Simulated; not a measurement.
# Simulated scanning tunnelling microscopy of Ag(311)

Constant-current images of Ag(311), simulated with PBE, 22 × 12 k-points in the plane, at a sample bias of −1.5 V and +1.5 V. Heights count from the topmost atom.

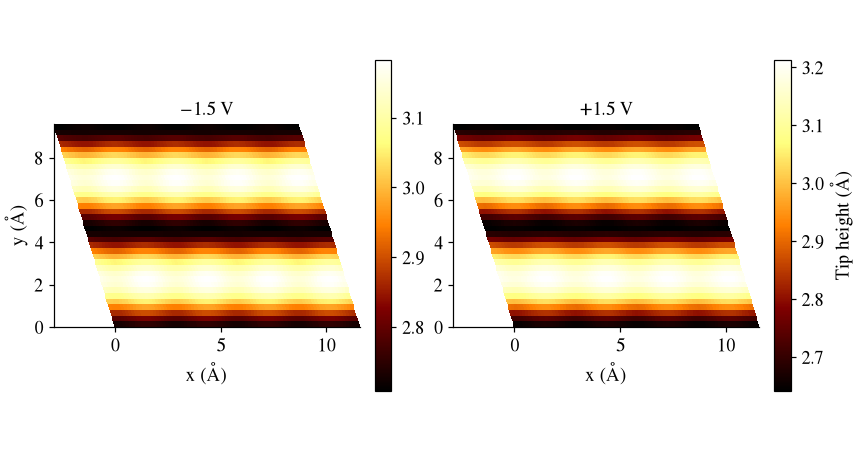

At −1.5 V, where electrons tunnel out of filled states of the sample, the tip stands highest along rows of Ag atoms, and its height varies by 0.47 Å. At +1.5 V, where electrons tunnel into empty states of the sample, the tip stands highest along rows of Ag atoms, and its height varies by 0.57 Å. Both polarities show the maximum at the same kind of site. The images rest on the density of states at the tip's centre (Tersoff–Hamann), without a real tip's shape or forces.

The run (SCF and DOS, PBE, Ag, 8 atoms, k-mesh 22×12×1, cutoff 420 eV) took 1.7 min on 4 threads of Intel Xeon Platinum 8488C (Sapphire Rapids), shared host.
